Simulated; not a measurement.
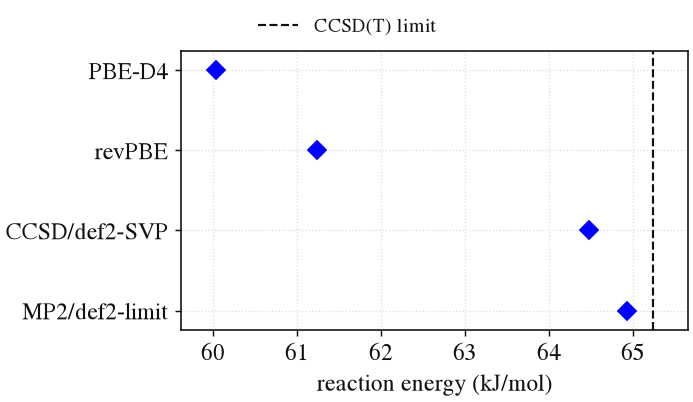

Electronic reaction energy of C₂H₆F₂Ge ([CH3][Ge]([CH3])([F])[F]) + CH₅FSSn ([CH3][SnH]([F])[SH]) → C₂H₇FSSn (C[S][SnH]([CH3])[F]) + CH₄F₂Ge ([CH3][GeH]([F])[F]) (SMILES in brackets) at several levels (functionals in def2-TZVPP unless a basis is named), isolated molecules at PBE0-D4 triple-zeta geometries, minima by their frequencies, no zero-point or thermal terms. The line is frozen-core CCSD(T) at the basis limit (MP2 extrapolated from triple and quadruple zeta, plus CCSD(T) less MP2 in a smaller set). No dispersion term is added to revPBE. The distance of CCSD/def2-SVP to the limit includes basis error. Core potentials past Kr.

Q: Which level comes closest to the line (CCSD(T) limit), and which misses most?

A: Closest MP2/def2-limit (64.9 kJ/mol), against 65.2 kJ/mol; farthest PBE-D4 (60.0 kJ/mol).

Q: Give the values.

A:
```tsv
level	kJ/mol	less CCSD(T) limit
PBE-D4	60.0	−5.2
revPBE	61.2	−4.0
CCSD/def2-SVP	64.5	−0.8
MP2/def2-limit	64.9	−0.3
CCSD(T) limit	65.2	0.0
```

Known limits of this run: no scalar relativity up to krypton; outer-core shells are correlated without core-valence functions, which makes the correlated values less sure; spin-orbit coupling is left out, and with Sn it can shift these values; one conformer of each flexible molecule.
